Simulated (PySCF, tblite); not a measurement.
# C4H11BS: geometry, infrared bands and NMR shifts

What infrared bands and NMR shifts should C4H11BS (`CBSCCC`) show?

The runs use tblite 0.8.0 and PySCF 2.14.0, with density-fitted response routines of our own; the level of theory stands in each step. All values are computed, except where a source is named. Atoms are numbered from 0 throughout.

## Step 1: The starting structure

17 atoms, charge 0, multiplicity 1; geometry from: force field or distance geometry start.

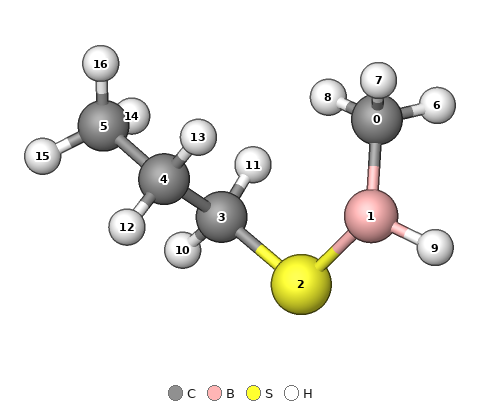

The starting geometry (carbon grey, boron pink, sulfur yellow, hydrogen white), atoms numbered; sticks join atoms by distance.

## Step 2: Geometry optimisation with GFN2-xTB

What the job is given:

```
{"job": {"kind": "relax", "xc": "GFN2-xTB", "basis": "xTB"}, "charge": 0, "multiplicity": 1}
C      2.306400     0.231300     0.355900
B      2.023500    -1.287200     0.009900
S      0.561000    -1.778100    -1.039200
C     -0.644800    -0.412800    -0.913800
C     -1.237500    -0.246600     0.460200
C     -2.204700     0.942200     0.319900
H      3.175500     0.601100    -0.260100
H      2.618300     0.389600     1.430000
H      1.469000     0.903300     0.074200
H      3.009700    -1.963400    -0.130800
H     -1.482900    -0.536500    -1.627200
H     -0.124100     0.535000    -1.157800
H     -1.832200    -1.136300     0.772700
H     -0.459000     0.030300     1.199900
H     -1.943800     1.493200    -0.630800
H     -3.246500     0.599000     0.285900
H     -1.994700     1.647900     1.140000
```

Started as:

```sh
OMP_NUM_THREADS=1 python probes_run.py task.json out
```

The driver reads the jobs from task.json and runs them one after another.

The program printed:

```text
step      E/eV     max force
  0    -507.30064    1.875
  1    -507.49609    1.492
  2    -507.68217    0.924
  3    -507.73899    0.582
  4    -507.80821    0.610
  5    -507.83385    0.562
  6    -507.86325    0.359
  7    -507.87513    0.290
  8    -507.88843    0.274
  9    -507.89798    0.283
 10    -507.90667    0.192
 11    -507.91218    0.169
 12    -507.91603    0.140
 13    -507.91961    0.163
 14    -507.92363    0.138
 15    -507.92715    0.144
 16    -507.92939    0.096
 17    -507.93067    0.073
 18    -507.93165    0.074
 19    -507.93273    0.090
 20    -507.93389    0.101
 21    -507.93500    0.085
 22    -507.93618    0.094
 23    -507.93777    0.114
 24    -507.93989    0.139
 25    -507.94221    0.144
 26    -507.94434    0.106
 27    -507.94631    0.132
 28    -507.94884    0.145
 29    -507.95260    0.177
 30    -507.95696    0.188
 31    -507.96111    0.192
 32    -507.96585    0.243
 33    -507.97121    0.357
 34    -507.97862    0.306
 35    -507.98759    0.212
 36    -507.99193    0.207
 37    -507.99712    0.214
 38    -508.00248    0.169
 39    -508.00672    0.189
 40    -508.00882    0.134
 41    -508.01010    0.098
 42    -508.01121    0.086
 43    -508.01232    0.063
 44    -508.01328    0.057
 45    -508.01381    0.052
 46    -508.01421    0.047
 47    -508.01476    0.047
 48    -508.01546    0.050
 49    -508.01625    0.065
 50    -508.01710    0.082
 51    -508.01809    0.079
 52    -508.01921    0.067
 53    -508.02019    0.061
 54    -508.02088    0.058
 55    -508.02130    0.047
 56    -508.02167    0.038
 57    -508.02209    0.047
 58    -508.02248    0.050
 59    -508.02281    0.050
 60    -508.02307    0.034
 61    -508.02324    0.029
 62    -508.02336    0.027
 63    -508.02347    0.030
 64    -508.02359    0.029
 65    -508.02372    0.027
 66    -508.02388    0.026
 67    -508.02404    0.030
 68    -508.02420    0.028
 69    -508.02434    0.024
 70    -508.02447    0.026
 71    -508.02459    0.030
 72    -508.02474    0.030
 73    -508.02492    0.038
 74    -508.02513    0.037
 75    -508.02536    0.033
 76    -508.02558    0.031
 77    -508.02577    0.029
 78    -508.02590    0.022
 79    -508.02598    0.021
 80    -508.02605    0.024
 81    -508.02614    0.021
 82    -508.02625    0.023
 83    -508.02634    0.020
 84    -508.02639    0.016
 85    -508.02642    0.013
 86    -508.02644    0.010
 87    -508.02647    0.013
 88    -508.02648    0.007
```

Step by step: (not every step is listed)

```
step  energy from step 0 (eV)  largest force (eV/Å)
   0                   0.0000                1.8752
   1                  -0.1954                1.4918
   2                  -0.3815                0.9243
   3                  -0.4384                0.5819
   4                  -0.5076                0.6097
   5                  -0.5332                0.5623
   6                  -0.5626                0.3593
   7                  -0.5745                0.2898
   8                  -0.5878                0.2741
  15                  -0.6265                0.1444
  22                  -0.6355                0.0937
  29                  -0.6520                0.1772
  36                  -0.6913                0.2072
  43                  -0.7117                0.0625
  50                  -0.7165                0.0817
  57                  -0.7215                0.0473
  64                  -0.7230                0.0288
  71                  -0.7240                0.0295
  78                  -0.7253                0.0222
  83                  -0.7257                0.0195
  84                  -0.7258                0.0164
  85                  -0.7258                0.0132
  86                  -0.7258                0.0099
  87                  -0.7258                0.0129
  88                  -0.7258                0.0068
```

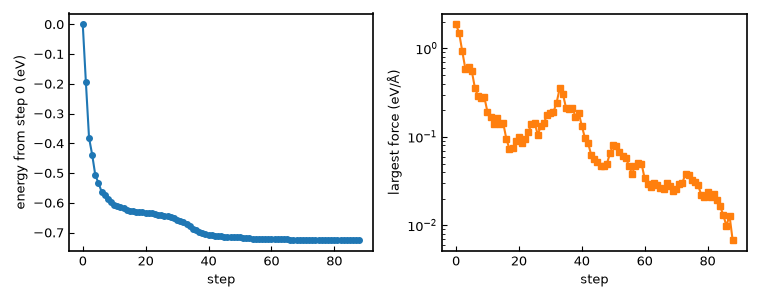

Energy and force, step by step.

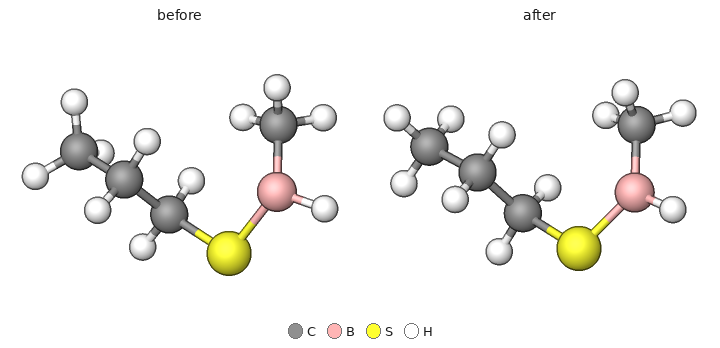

The geometry before (left) and after (right).

Close pairs (by a distance rule), those that changed most:

```
  bond  before (Å)  after (Å)  change (Å)
 B1–S2       1.866      1.759      -0.106
C5–H14       1.129      1.088      -0.041
 C0–H7       1.130      1.091      -0.039
 C0–H6       1.128      1.089      -0.038
 B1–H9       1.204      1.172      -0.032
C4–H12       1.115      1.092      -0.023
 C0–H8       1.110      1.088      -0.022
C3–H11       1.109      1.089      -0.020
```

The next job starts from the end point, and lists it.

## Step 3: Harmonic vibrations with GFN2-xTB

What the job is given:

```
{"job": {"kind": "ir", "xc": "GFN2-xTB", "basis": "xTB"}, "charge": 0, "multiplicity": 1}
C      2.370359     0.263413     0.203997
B      2.067691    -1.233948    -0.185019
S      0.545016    -1.865207    -0.800059
C     -0.635000    -0.457844    -0.883364
C     -1.223483    -0.125590     0.478740
C     -2.255756     0.991298     0.371820
H      3.338251     0.571334    -0.189439
H      2.449677     0.350338     1.288424
H      1.634014     0.993992    -0.123028
H      2.900052    -2.050828    -0.073309
H     -1.417075    -0.785656    -1.567516
H     -0.120785     0.397612    -1.318925
H     -1.691605    -1.022221     0.889753
H     -0.425248     0.174616     1.160583
H     -1.801843     1.897449    -0.023718
H     -3.067542     0.698102    -0.289883
H     -2.673719     1.215169     1.349956
```

The program printed:

```text
mode    cm-1     km/mol
  1      56.5      1.14
  2      70.2      0.06
  3     106.3      0.05
  4     146.8      0.24
  5     210.9      0.48
  6     237.1      0.90
  7     253.6      1.48
  8     326.8      0.97
  9     390.4      0.51
 10     637.0     21.89
 11     686.9      3.20
 12     741.2      2.22
 13     771.2      8.65
 14     841.1    106.80
 15     870.5      3.57
 16     892.3     11.27
 17     944.3      5.76
 18    1003.6     20.23
 19    1039.8     10.88
 20    1083.0      0.40
 21    1117.0      4.10
 22    1134.5    196.46
 23    1213.3      2.44
 24    1231.5      7.26
 25    1267.1      0.39
 26    1335.6      0.55
 27    1392.3     19.35
 28    1414.3      1.41
 29    1453.8      0.46
 30    1484.0      0.42
 31    1496.3      1.92
 32    1500.8      4.72
 33    1503.1      2.00
 34    1504.0      1.73
 35    2640.0    111.27
 36    2976.7      8.49
 37    2988.7      9.24
 38    2992.0     27.02
 39    2994.2     19.10
 40    3002.4     16.77
 41    3016.9     33.05
 42    3032.3     40.18
 43    3032.7     28.43
 44    3038.0     38.08
 45    3044.2     28.41
```

The strongest bands and the atoms that carry them (share of the mass-weighted mode):

```
cm⁻¹  km/mol                               atoms
 841   106.8  H7 30 %, B1 21 %, C0 16 %, H6 15 %
1134   196.5                    B1 46 %, H9 35 %
2640   111.3                             H9 92 %
3017    33.0                             H6 76 %
3032    40.2                            H14 77 %
3033    28.4                             H8 81 %
3038    38.1                  H15 72 %, H16 12 %
3044    28.4                  H16 80 %, H15 11 %
```

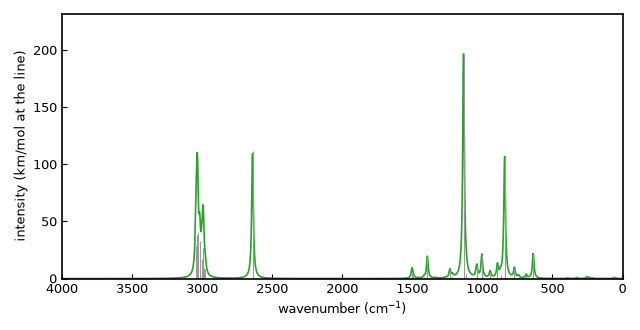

The infrared spectrum from these modes, unscaled. Lines are broadened to a width of 14 cm⁻¹ (Lorentzian).

## Step 4: Nuclear shieldings: PBE0/pcSseg-1

Same as in step 3 but for these lines:

```diff
@@ -1,2 +1,2 @@
-{"job": {"kind": "ir", "xc": "GFN2-xTB", "basis": "xTB"}, "charge": 0, "multiplicity": 1}
+{"job": {"kind": "nmr", "xc": "PBE0", "basis": "pcSseg-1"}, "charge": 0, "multiplicity": 1}
 C      2.370359     0.263413     0.203997
```

With the program's defaults for keys left out, this is: GIAO PBE0/pcSseg-1 NMR shielding, non-relativistic, gas phase.

The program printed:

```text
coarse grid: 13880 points
cycle   1  E = -581.6209570913  dE =  3.528e-01  |g| = 4.024e-01  |ddm| = 3.447e+00
cycle   2  E = -581.6195176987  dE =  1.439e-03  |g| = 4.223e-01  |ddm| = 7.225e-01
cycle   3  E = -581.6659923672  dE = -4.647e-02  |g| = 4.047e-02  |ddm| = 3.546e-01
cycle   4  E = -581.6663737472  dE = -3.814e-04  |g| = 2.095e-02  |ddm| = 8.553e-02
cycle   5  E = -581.6664885306  dE = -1.148e-04  |g| = 3.857e-03  |ddm| = 2.793e-02
cycle   6  E = -581.6664921532  dE = -3.623e-06  |g| = 1.229e-03  |ddm| = 5.535e-03
final grid: 126880 points
cycle   7  E = -581.7035784671  dE = -3.848e-05  |g| = 1.004e-02  |ddm| = 2.765e-02
cycle   8  E = -581.7035622657  dE =  1.620e-05  |g| = 1.276e-02  |ddm| = 1.950e-02
cycle   9  E = -581.7036040483  dE = -4.178e-05  |g| = 7.209e-04  |ddm| = 1.206e-02
cycle  10  E = -581.7036041867  dE = -1.383e-07  |g| = 2.098e-04  |ddm| = 1.121e-03
cycle  11  E = -581.7036041964  dE = -9.708e-09  |g| = 5.015e-05  |ddm| = 1.839e-04
cycle  12  E = -581.7036041970  dE = -6.094e-10  |g| = 1.831e-05  |ddm| = 7.679e-05
converged SCF energy = -581.7036041970

GIAO shielding tensors (ppm)
atom      isotropic    diamagn.    paramagn.     s11        s22        s33       span
  0 C      179.778     252.860     -73.083    158.129    182.266    198.939     40.810
  1 B       32.064     193.068    -161.004    -40.066     13.557    122.700    162.765
  2 S      358.783    1058.165    -699.382    127.491    410.271    538.585    411.094
  3 C      148.899     252.855    -103.956    121.907    152.110    172.679     50.772
  4 C      155.912     249.206     -93.294    137.068    154.921    175.747     38.679
  5 C      170.469     246.626     -76.157    159.058    163.988    188.360     29.302
  6 H       30.729      28.623       2.106     26.525     27.707     37.955     11.429
  7 H       31.098      30.607       0.490     26.558     29.262     37.472     10.914
  8 H       30.609      34.324      -3.715     25.847     31.388     34.591      8.744
  9 H       24.704      28.687      -3.983     21.829     25.385     26.897      5.069
 10 H       29.296      32.348      -3.052     23.638     29.306     34.944     11.306
 11 H       28.772      33.833      -5.061     24.766     28.979     32.570      7.804
 12 H       30.134      31.979      -1.845     25.232     30.393     34.778      9.547
 13 H       30.282      34.045      -3.764     25.175     31.156     34.513      9.339
 14 H       30.745      30.362       0.383     26.377     29.448     36.410     10.033
 15 H       30.812      29.161       1.651     26.482     28.875     37.078     10.596
 16 H       30.423      28.558       1.864     25.826     27.465     37.977     12.151
```

Run time: 33 s. Hardware: 1 thread of Arm Neoverse V1, shared host; peak memory 0.75 GiB.

Shifts follow as δ = σ(reference) − σ, with reference shieldings (ppm) from runs at the same level and on the same kind of geometry: 1H TMS 31.72, 13C TMS 186.9, 11B BF3·OEt2 100.1, 33S CS2 504. The references are single molecules in the gas phase. Atoms listed in one row are averaged.

```
        atoms                              environment  σ (ppm)  δ (ppm)  δ scaled to CDCl3
           C3                      sp3 CH2 bonded to S    148.9     38.0               30.8
           C4                                  sp3 CH2    155.9     31.0               28.4
           C5                            methyl carbon    170.5     16.5               14.1
           C0                methyl carbon bonded to B    179.8      7.1                5.1
           H9       hydrogen on a boron bonded to C, S    24.70     7.01                  –
     H10, H11       hydrogen on an sp3 CH2 bonded to S    29.03     2.68               2.64
     H12, H13                   hydrogen on an sp3 CH2    30.21     1.51               1.53
H14, H15, H16              hydrogen on a methyl carbon    30.66     1.06               1.10
   H6, H7, H8  hydrogen on a methyl carbon bonded to B    30.81     0.91               0.96
           B1                  boron bonded to C, S, H     32.1     68.0                  –
           S2                    sulfur bonded to C, B      359      145                  –
```

The scaled column applies a straight-line fit of computed shieldings to shifts measured in CDCl3, with any fitted terms for Cl, Br or S neighbours (root-mean-square error 0.16 ppm for H, 1.9 ppm for C).

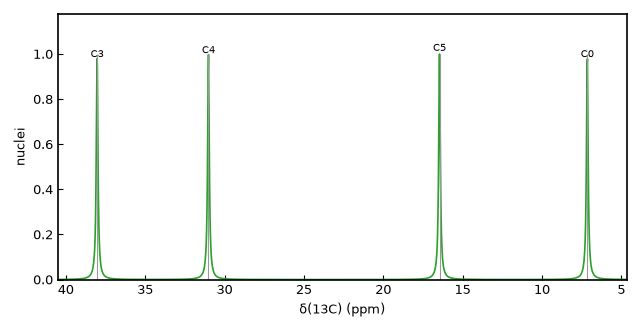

13C lines at the computed shifts, without couplings. Lines are broadened to a width of 0.12 ppm (Lorentzian).

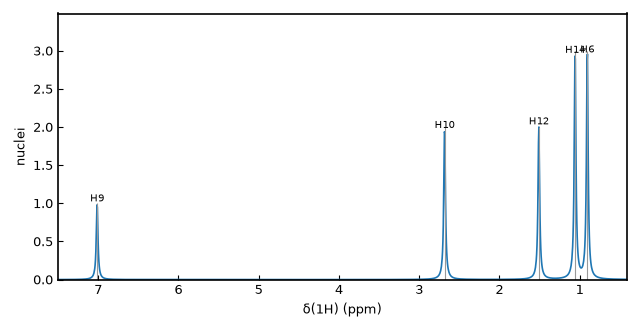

1H lines at the computed shifts, without couplings. Lines are broadened to a width of 0.02 ppm (Lorentzian).

The run also stored atomic charges by several schemes (e):

```
atoms  Mulliken    IAO  Hirshfeld  ESP fit
   C0     -0.51  -0.57      -0.19    -0.64
   B1      0.14  -0.06       0.09     0.35
   S2     -0.10   0.14       0.00    -0.33
   C3     -0.34  -0.33      -0.06    -0.03
   C4     -0.27  -0.25      -0.07     0.14
   C5     -0.27  -0.42      -0.11    -0.38
```

Hirshfeld charges:

C0 -0.19; B1 0.09; S2 0.00; C3 -0.06; C4 -0.07; C5 -0.11; H6 0.05; H7 0.05; H8 0.03; H9 -0.06; H10 0.04; H11 0.04; H12 0.04; H13 0.04; H14 0.04; H15 0.04; H16 0.04

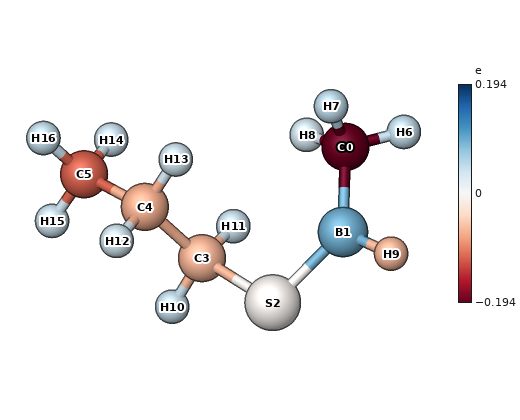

Hirshfeld charges, as colours on the atoms.

Mayer bond orders: C0–B1 1.04, B1–S2 1.33, S2–C3 0.99, C3–C4 1.00, C4–C5 1.05.

The fields below are evaluated on a grid from the run's orbitals.

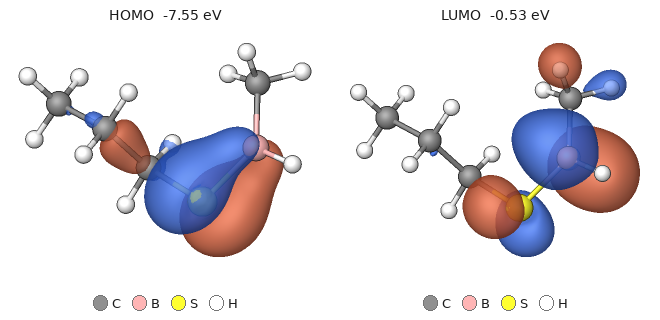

Frontier orbitals at PBE0/pcSseg-1; each surface holds 70 % of the orbital's density, blue and red mark the sign.

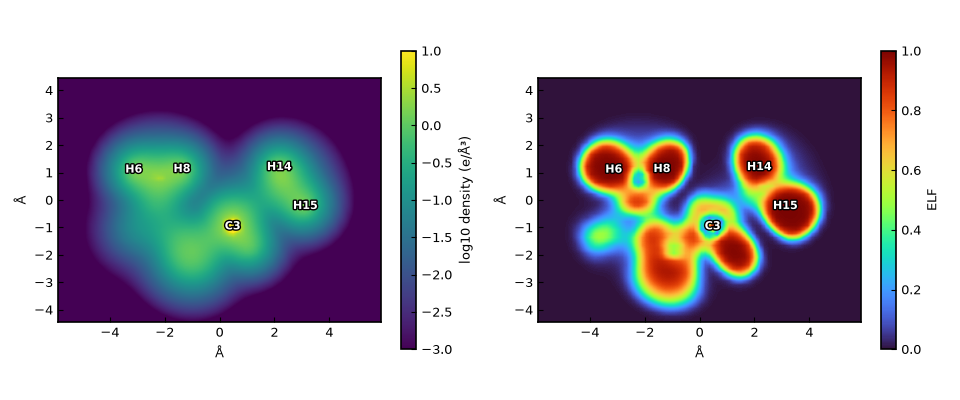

Density (left) and ELF (right) in a plane through or near 5 of the atoms.

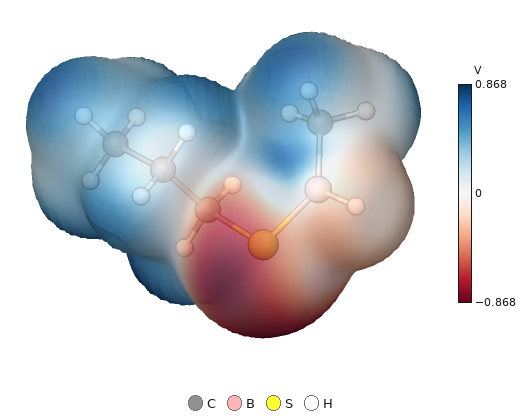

Electrostatic potential on the surface of density 0.002 e/bohr³; red is low, blue high. It runs from -0.83 V near S2 to 0.87 V near H11.

## Step 5: Results

| quantity | value |
| --- | --- |
| strongest single infrared mode (GFN2-xTB) | 1134 cm⁻¹, 196 km/mol |
| zero-point energy (GFN2-xTB) | 90.2 kcal/mol |
| 13C shifts against TMS (PBE0/pcSseg-1) | 38.0, 31.0, 16.5, 7.1 ppm |
| 1H shifts against TMS (PBE0/pcSseg-1, means over atoms taken as alike) | 7.01, 2.68, 1.51, 1.06, 0.91 ppm |
| 11B shifts against BF3·OEt2 (PBE0/pcSseg-1) | 68.0 ppm |
| 33S shifts against CS2 (PBE0/pcSseg-1) | 145 ppm |
| surface potential, least and greatest | -0.83 V and 0.87 V |

In words: Over 88 steps the energy fell by 0.726 eV; of the close pairs, B1–S2 changed most, 1.866 to 1.759 Å. All 45 modes are real, so the xTB geometry is a minimum. The strongest single mode, at 1134 cm⁻¹, moves mainly B1 and H9. Unscaled tight-binding wavenumbers are off by several per cent, some by more. Its intensities can rank the bands wrongly. At PBE0/pcSseg-1: The largest span, 411 ppm, is at S2, where the paramagnetic term is -699 ppm. By nearest atom (PBE0/pcSseg-1), the HOMO sits on S2 69 %; B1 13 % and the LUMO on B1 50 %; S2 18 %.
